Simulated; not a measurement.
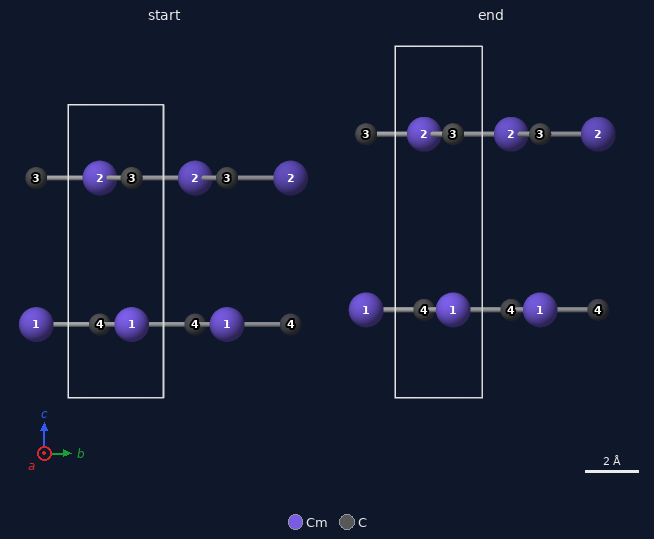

The structure of crystalline CmC (built on the hBN type) (coarse preliminary run) before (left) and after (right) a relaxation, at one scale.

The picture is a ball-and-stick view of the cell of the calculation, repeated 1 × 2 × 1 with one cell outlined, seen along the a axis.

Level of theory: DFT LDA, scalar-relativistic, plane waves, PAW. (plane-wave cutoff 420 eV; k-point mesh 6 × 6 × 2; occupations gaussian; smearing width 0.05 eV; collinear spin; cell relaxed at fixed volume; force threshold 0.04 eV/Å; at most 40 steps)

Q: Summarise the run.

A: Over 5 accepted moves (7 points after the start) the energy falls by 304 meV per atom. All forces vanish by symmetry, so only the cell relaxes. The pressure goes from −8.58 to −0.70 GPa. The SCF was repeated twice at an unchanged geometry on a basis and grid sized afresh for the cell, which shifted the energy by 20.1 meV per atom at most. The atoms keep their places relative to the cell (all moves are under 0.005 Å). The drawn cell changes at constant volume: a = b 4.161 → 3.799 Å (−8.7 %), c 11.070 → 13.280 Å (+20.0 %). Some distances before and after: Cm1–C4 2.403 → 2.194 Å. The space group stays P6_3/mmc (No. 194). The run may lie on a higher electronic state than the lowest, so the end point isn't shown to be the ground-state structure.

Cost: the LDA fixed-volume relaxation behind this (4 atoms in its input) took 45 s on 4 threads (processor not recorded). The program was a development build.
